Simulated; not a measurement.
ZnF₂

Input

```
crystal:
  lattice:
    - [4.704, 0.0, 0.0]
    - [0.0, 4.704, 0.0]
    - [0.0, 0.0, 3.134]
  atoms:
    - { symbol: Zn, position: [0.0, 0.0, 0.0] }
    - { symbol: Zn, position: [0.5, 0.5, 0.5] }
    - { symbol: F, position: [0.303, 0.303, 0.0] }
    - { symbol: F, position: [0.697, 0.697, 0.0] }
    - { symbol: F, position: [0.197, 0.803, 0.5] }
    - { symbol: F, position: [0.803, 0.197, 0.5] }
scf:
  occupations: { method: fixed }
output:
  forces: true
  stress: true
  eigenvalues: true
  write_density: true
  write_potential: true
  elf: true
  volumetric_format: npy
hamiltonian:
  xc: r2scan
basis:
  ecutwfc: 560
kpoints:
  mp_grid: { grid: [6, 6, 9] }
relax:
  f_tol: 0.001
  max_steps: 60
  cell: { stress_tol: 0.01, p_target: 2 }
```

Run with:

```sh
dft run input.yaml --threads 2 --pin off --max-ram 6144MiB --backend cpu --events-out ev --progress --plain --runs-dir out
```

Below, planes, directions and counts refer to the conventional cell (a = 4.67 Å, b = 4.67 Å, c = 3.12 Å, α = 90.00°, β = 90.00°, γ = 90.00°).

The fields are those of the relaxed geometry.

Space group P4₂/mnm; a generated structure, not necessarily the stable one.

The calculation used DFT r2SCAN, scalar-relativistic, plane waves, PAW.

The density is the valence pseudo-density of a PAW calculation; it isn't the true density close to the nuclei.

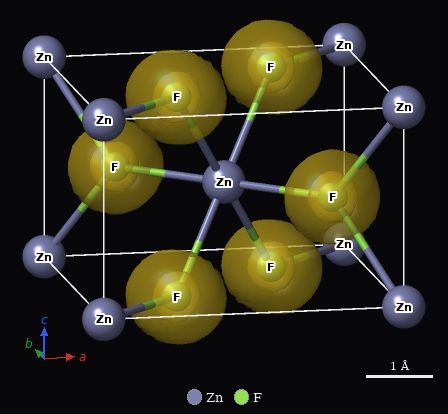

Figure 1. Isosurface of the electron localisation function at 0.75 (yellow), seen slightly off an axis. Only the valence region is drawn (cores and ρ < 0.01 e/Å³ removed). Sticks mark near contacts.

Q: Describe the localisation domains.

A: The surface consists of four regions wrapped around F (the valence shell of each), counted in one cell of 6 atoms. Any copies at cell faces, edges or corners count once. Along the contacts the grid gives the following. Zn–F (2.00 Å): the ELF peaks at about 0.80 in the valence shell of F, 0.6 Å from its nucleus, and is about 0.15 at the midpoint (no localised pair shows between them).

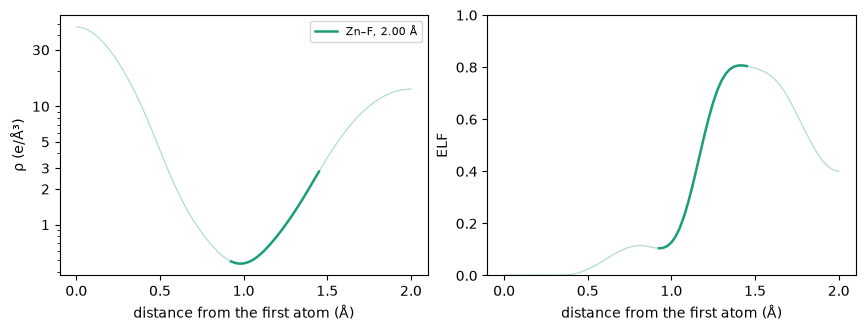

Figure 2. Valence pseudo-density and ELF along straight lines between neighbouring atoms. Thin, pale parts lie inside the atomic spheres.

Q: What can be read from the curves?

A: Zn–F (2.00 Å): ρ is about 0.47 e/Å³ halfway; the ELF peaks at about 0.80 in the valence shell of F, 0.6 Å from its nucleus, and is about 0.15 at the midpoint; no localised pair shows between them.

Q: Does the calculation make it a metal, or give it a gap?

A: It is gapped, with a Kohn–Sham gap of 4.3 eV on the k-point mesh (the band edges may lie off the mesh, which would make the gap smaller).

Time and hardware: the r2SCAN cell relaxation behind this (6 atoms in its input) took 42 s of wall time on 2 threads of Intel Xeon 6975P-C (Granite Rapids), with a peak memory of 0.65 GiB. The host was shared, and the program was a development build.
